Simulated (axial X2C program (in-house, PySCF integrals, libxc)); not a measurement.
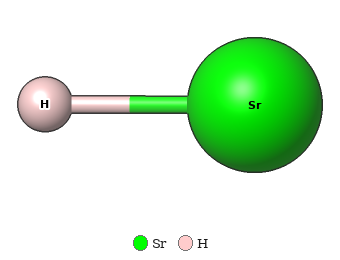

Fig. 1: The molecule at the reference distance of 2.236 Å.

**Relativistic diatomic calculation, with input and output: SrH⁻**

- system: SrH⁻, single determinant with Ω = 0.
- method: PBE, two-component X2C with atomic mean-field Coulomb and Gaunt terms, Sr dyall-acv3z, H dyall-av3z (cores contracted) (axial X2C program (in-house, PySCF integrals, libxc))

Input file:
```
{"zs": [38, 1], "q": -1, "bas": ["dyall-acv3z", "dyall-av3z"], "levels": ["PBE0", "HF", "PBE"], "cc": true, "r0": 2.17, "thr": -2.0, "nmax": 90, "npts": 10, "nst": 2, "ntry": 6}
```

The line is the task of a batch: nuclear charges, charge, bases, the levels to run, a first guess of the distance and further settings. This report covers PBE with spin-orbit coupling. The log is that of the reference distance 2.236 Å.

Launched within a batch (the task file carries these settings):
```bash
python <driver script> task.json out
```

The program's output:
```
two-component X2C + atomic mean field  PBE
basis functions 175  fitting functions 887  grid points 5070
iter        total energy     max residual
   1      -3178.324608216     7.51e-02
   2      -3178.326720709     2.19e-03
   3      -3178.326737590     1.66e-03
   4      -3178.326814405     2.82e-04
   5      -3178.326816665     2.01e-04
   6      -3178.326819092     1.27e-05
   7      -3178.326819097     9.28e-06
   8      -3178.326819100     1.67e-06
   9      -3178.326819100     1.39e-07
converged
one-electron -4419.49805126  Coulomb 1339.45116928  exact exchange 0.00000000  xc functional -105.94154558  nuclear repulsion 8.99317264  atomic mean-field constant -1.33156418
```

The points of the curve:

```csv
R (Å),E (hartree),"dipole (D; origin at the first atom, positive when the second is positive)",highest filled (eV),lowest empty (eV)
2.102,−3178.325496,2.04,0.74,1.39
2.169,−3178.326526,1.71,0.73,1.40
2.236,−3178.326819,1.36,0.72,1.40
2.314,−3178.326422,0.93,0.70,1.41
2.393,−3178.325410,0.47,0.68,1.42
```

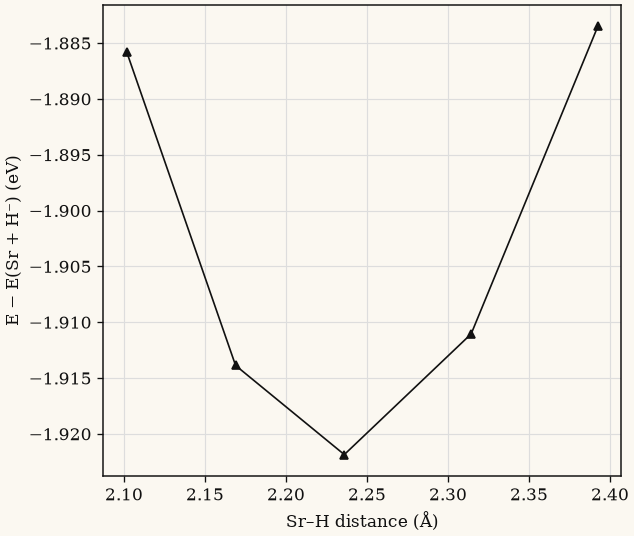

Fig. 2: Energy at 5 bond lengths, for one set of occupations held fixed; the line joins the points. A polynomial of degree 3 through 5 points gives rₑ = 2.233 Å, ωₑ = 989.3 cm⁻¹ and Bₑ = 3.392 cm⁻¹. The minimum lies 1.92 eV below Sr + H⁻, each computed as one determinant at the same level.

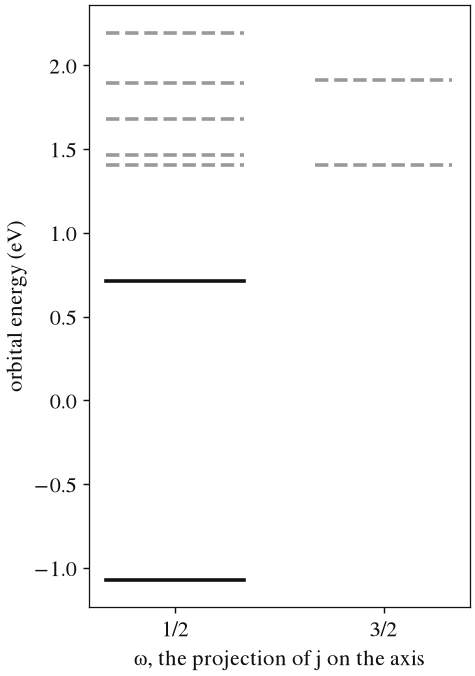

Fig. 3: Orbital energies near the frontier at 2.24 Å, filled (solid) and empty (dashed); the Kramers partners at −ω are degenerate and not drawn. The highest filled spinor (1/2; 52 % Sr s, 26 % Sr p) lies at 0.72 eV, the lowest empty one (1/2; 99 % Sr p) at 1.40 eV. A filled level above zero is held only by the finite basis .

Results in brief:

- outcome: converged; a filled level lies above zero
- bond length rₑ: 2.233 Å
- ωₑ: 989.3 cm⁻¹
- energy at the minimum: −3178.32682 hartree
- depth below the fragments: 1.92 eV
- hardware: 1 thread of Intel Xeon (Sapphire Rapids), 10 GiB of memory available, shared host
- wall time: 2 s

Notes:

The highest filled level (PBE, up to 0.74 eV) lies above zero. That is common for anions, where the functional's self-interaction leaves the outer electrons unbound; only the finite basis holds them, so such levels depend on it. To bear in mind: 5 of the 10 points asked for were kept.
